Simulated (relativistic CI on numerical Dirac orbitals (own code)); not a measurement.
```
atom Re  Z=75  charge=4  electrons=71
nucleus A=187  rms_radius_fm=5.3698
hamiltonian dirac-coulomb  breit=on  qed=on  c_scale=1
orbitals kli  potential=per-configuration
slater_scale 1
correlation none
mixing on
configurations
  [Xe] 4f14 5d3
  [He] 2s2 2p5 3s2 3p6 3d10 4s2 4p6 4d10 4f14 5s2 5p6 5d4
end
absorption L2,3 T=10 lorentz=5 gauss=1
crystal_field D3d 10Dq=25500 Dsigma=-120 Dtau=270
```

Multiplet model: relativistic Dirac–Coulomb–Breit theory, one configuration a step, Slater integrals scaled by 1, 10 K, Voigt broadening (Lorentzian 5 eV, Gaussian 1 eV full widths), computed with a radial Dirac CI code. Dichroism is for the ground state at zero temperature, magnetised by an exchange field of 10 meV on Sz (linear: z less the mean of x and y).

The L₂,₃ X-ray absorption spectrum that results, with the strongest transitions as sticks:

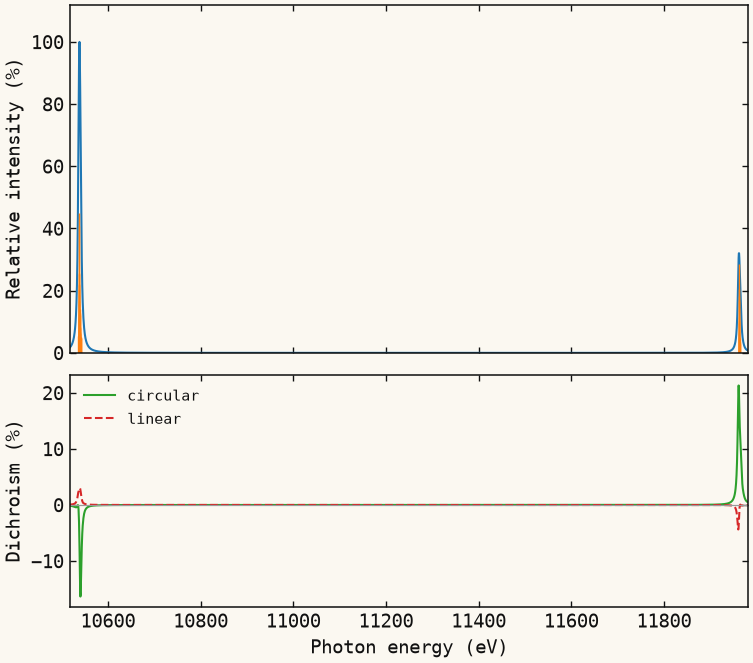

The main maxima lie at 10538.5 eV (100) and 11961.7 eV (32), heights in % of the largest; the centroid is at 10889.8 eV. The lower edge holds 0.75 of the intensity (branching ratio, edges parted at 11255 eV), and the core spin-orbit splitting of the orbitals is 1450 eV. The ground state has S = 1.48. The circular dichroism (Δm = −1 less Δm = +1) is largest at 11961.0 eV, 21 % of the isotropic maximum; its integrals over the lower and upper edge are −0.029 and 0.054 of the sum over the three polarisations. The magnetised ground state has ⟨Lz⟩ = 0.53 and ⟨Sz⟩ = −1.45.

Caveat: free-ion energies, so absolute edge positions are off by a few eV from solids.
